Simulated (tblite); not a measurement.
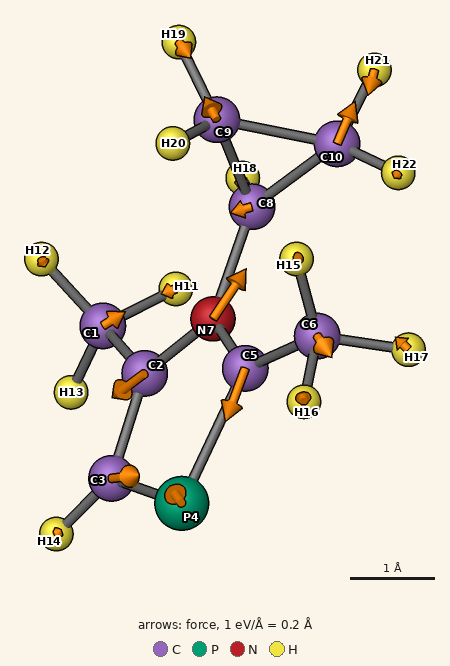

Starting geometry of C8H12NP with the computed forces as orange arrows. Style: ball-and-stick. Shown from a free direction.

Method: tblite 0.8.0, GFN2-xTB geometry optimisation, gas phase. 

What follows when this structure is relaxed?

It isn't relaxed: the largest force vector, on N7, is 3.78 eV/Å. The final displacements have little in common with the starting forces (cosine between the two patterns 0.09). The energy falls by 1.380 eV in 173 geometry steps. H22 moves most after the best rigid fit: 2.14 Å. By element the largest moves are H 2.14 Å, C 1.01 Å, N 0.18 Å, P 0.11 Å. Among the contacts that change: C3–P4 1.900 → 1.756 Å, C10–H21 1.154 → 1.079 Å, P4–C5 1.792 → 1.722 Å, C9–H19 1.137 → 1.079 Å. Bond angles that change, for instance: C6–C5–N7 134.6° → 121.3°, C8–C10–H22 129.5° → 117.9°, C9–C10–H21 108.8° → 119.5°. Groups turn about N7–C8 by about 70°, C5–C6 by about 25°.

The GFN2-xTB geometry optimisation behind this (22 atoms in its input) took 1.4 s (wall time) on one thread of Arm Neoverse V2, with a peak memory of 0.18 GiB. The host was shared with other jobs.
